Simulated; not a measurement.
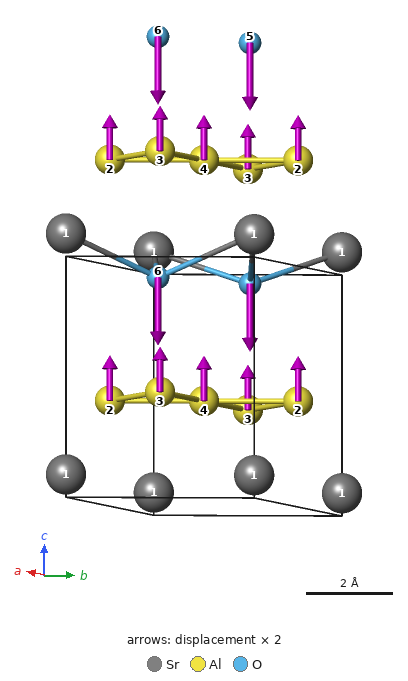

A relaxation of solid SrAl$_{3}$O$_{2}$ (a generated structure, set up in P6mm) (coarse preliminary run). The starting structure is drawn; purple arrows show the displacements (the part carried along by the change of the cell is left out), 2 times their true length.

The picture is a ball-and-stick view of the cell of the calculation, repeated 1 × 1 × 2 with one cell outlined, seen from a free direction.

These are results of an electronic-structure code, DFT PBE, scalar-relativistic, plane waves, PAW, not measurements. Settings: plane-wave cutoff 420 eV; k-point mesh 6 × 6 × 4; occupations gaussian; smearing width 0.1 eV; collinear spin; cell and atoms relaxed; force threshold 0.04 eV/Å; at most 70 steps.

Q: Atoms of which element are displaced furthest, and by how much?

A: Oxygen: up to 0.80 Å, against 0.54 Å for aluminium.

Q: What did the optimiser do to the structure, and how much energy did it gain?

A: The energy falls by 1858 meV per atom in 13 accepted moves (15 points after the start). The largest force component goes from 5.5 to 0.0078 eV/Å. The pressure goes from 28.48 to 0.11 GPa. At 2 points the geometry stayed and the basis and grid were re-selected for the new cell (energy shift of 38.8 meV per atom at most each time). The largest moves relative to the cell, 0.80 Å, are those of O5 and O6. O6 goes along −c. Largest moves by element: O 0.80 Å, Al 0.54 Å. Sr stays in place. The drawn cell changes as follows: a = b 4.412 → 5.208 Å (+18.0 %), c 5.677 → 5.039 Å (−11.2 %); the volume changes by +23.7 %. Some distances before and after: Al2–O5 3.107 → 1.910 Å, Sr1–O5 2.698 → 3.402 Å, Sr1–Al2 2.946 → 3.454 Å, Al2–Al3 2.206 → 2.604 Å. New near contacts form: Al2–O5 (3.11 → 1.91 Å), Al2–O6 (3.11 → 1.91 Å), Al3–O5 (3.11 → 1.91 Å), Al3–O6 (3.11 → 1.91 Å). The space group stays P6mm (No. 183). The program noted that the starting moments weren't kept. The run took 3.3 min on 1 thread of Intel(R) Xeon(R) Processor @ 2.70GHz, on a shared host, peak memory 0.43 GiB.
